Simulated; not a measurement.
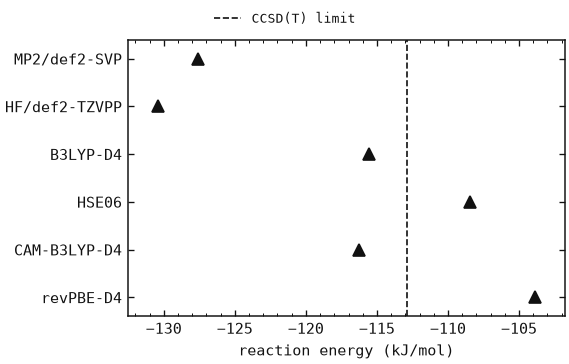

Electronic reaction energy of CH₅BFN (NBCF) + SiH₄O (O[SiH3]) → BSiNH₆O (NBO[SiH3]) + CH₃F (CF) (SMILES in brackets) at several levels (functionals in def2-TZVPP unless a basis is named), isolated molecules at PBE0-D4 triple-zeta geometries, minima by their frequencies, no zero-point or thermal terms. The line is frozen-core CCSD(T) at the basis limit (MP2 extrapolated from triple and quadruple zeta, plus CCSD(T) less MP2 in a smaller set). No dispersion term is added to HSE06. The distance of MP2/def2-SVP to the limit includes basis error.

> Which level comes closest to the line (CCSD(T) limit), and which misses most?

Closest B3LYP-D4 (−115.6 kJ/mol), against −112.9 kJ/mol; farthest HF/def2-TZVPP (−130.4 kJ/mol).

> Give the values.

| level | kJ/mol | less CCSD(T) limit |
| --- | --- | --- |
| MP2/def2-SVP | −127.6 | −14.8 |
| HF/def2-TZVPP | −130.4 | −17.6 |
| B3LYP-D4 | −115.6 | −2.7 |
| HSE06 | −108.5 | 4.4 |
| CAM-B3LYP-D4 | −116.3 | −3.4 |
| revPBE-D4 | −103.9 | 8.9 |
| CCSD(T) limit | −112.9 | 0.0 |

Known limits of this run: one conformer of each flexible molecule.
